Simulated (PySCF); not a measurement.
C3H10OSSi2

Input

```
{"job": {"kind": "nmr", "xc": "PBE0", "basis": "pcSseg-1"}, "charge": 0, "multiplicity": 1}
Si     2.192027     0.470020     1.037469
C      1.625131    -0.431612    -0.549307
Si    -0.235464    -0.475414    -0.895430
C     -1.287842    -1.092930     0.588101
O     -2.457291    -0.294753     0.615137
C     -2.162469     1.044306     0.559440
S     -1.147147     1.464317    -0.929844
H      1.726268    -0.283487     2.208264
H      1.653652     1.828567     1.076585
H      3.655567     0.509340     1.044469
H      2.102956     0.043481    -1.404870
H      1.994650    -1.455922    -0.528234
H     -0.614365    -1.181684    -2.119966
H     -1.627364    -2.121595     0.487946
H     -0.746510    -0.995231     1.538774
H     -3.095923     1.599233     0.483312
H     -1.582873     1.385394     1.427705
```

Launched as:

```sh
OMP_NUM_THREADS=1 python probes_run.py task.json out
```

Geometry: GFN2-xTB.

Level of theory: PySCF 2.14.0, PBE0/pcSseg-1, SCF density, gas phase, non-relativistic.

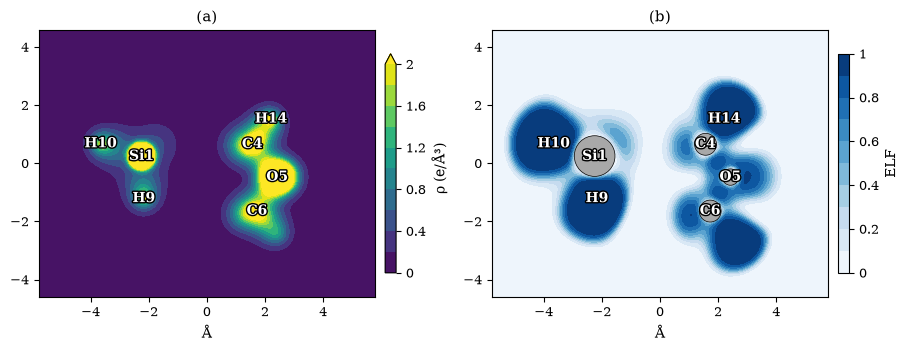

Figure 1. (a) electron density; (b) ELF on the plane of atoms O5, C4 and H14. Grey discs cover the atomic cores in the ELF map.

Q: Interpret the plot.

A:
- The plane passes through Si, C, O and H nuclei.
- C–O (1.37 Å): ρ is about 2.3 e/Å³ halfway, with its minimum of 2 e/Å³ about 0.5 Å from C; the ELF peaks at about 0.90 between the atoms: a polar covalent bond.
- C–H (1.09 Å): ρ at the midpoint is about 2 e/Å³; the ELF climbs to about 1 towards the hydrogen, as it does in any bond to H: a covalent bond by its length.
- C–O (1.42 Å): ρ at the midpoint is about 2 e/Å³, with its minimum of 1.7 e/Å³ about 0.5 Å from C; the ELF peaks at about 0.90 between the atoms, as expected for a polar covalent bond.
- Si–H (1.46 Å): ρ at the midpoint is about 0.81 e/Å³; the ELF climbs to about 1 towards the hydrogen.
- The ELF also peaks beside O5, away from the bonds: lone-pair regions.

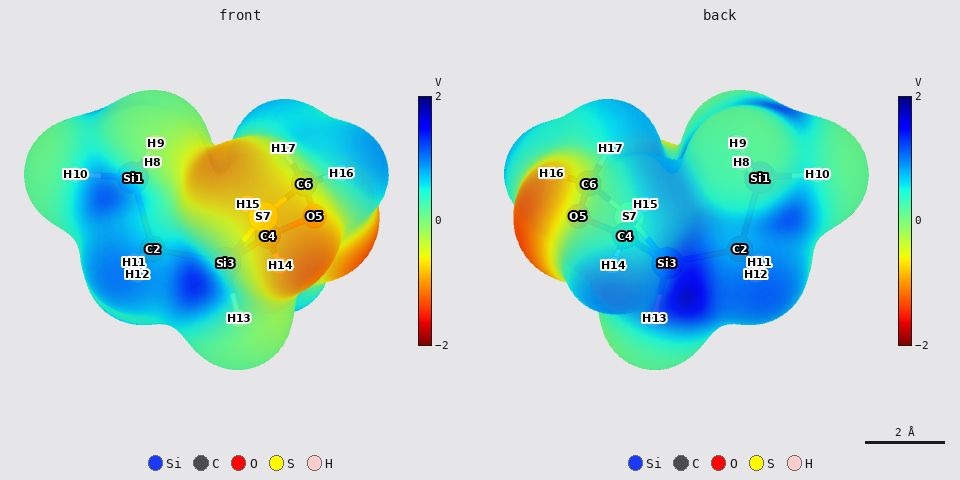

Figure 2. The electrostatic potential painted on the density surface at 0.002 e/bohr³, seen from the front and from behind; red is negative and blue positive.

Q: Which sites attract a positive test charge, and which a negative one?

A: A positive charge is drawn to the negative regions and a negative charge to the positive ones. The most negative region (about −1.3 V, or −30 kcal/mol for a unit charge) lies over O5, the most positive (about +1.6 V, or +37 kcal/mol for a unit charge) over Si3. O5 is a likely acceptor of a hydrogen bond.

Cost: the PBE0/pcSseg-1 NMR shielding run behind this (17 atoms in its input) took 59 s (wall time) on one thread of Arm Neoverse V1, with a peak memory of 0.85 GiB. The host was shared with other jobs, which can slow a run.
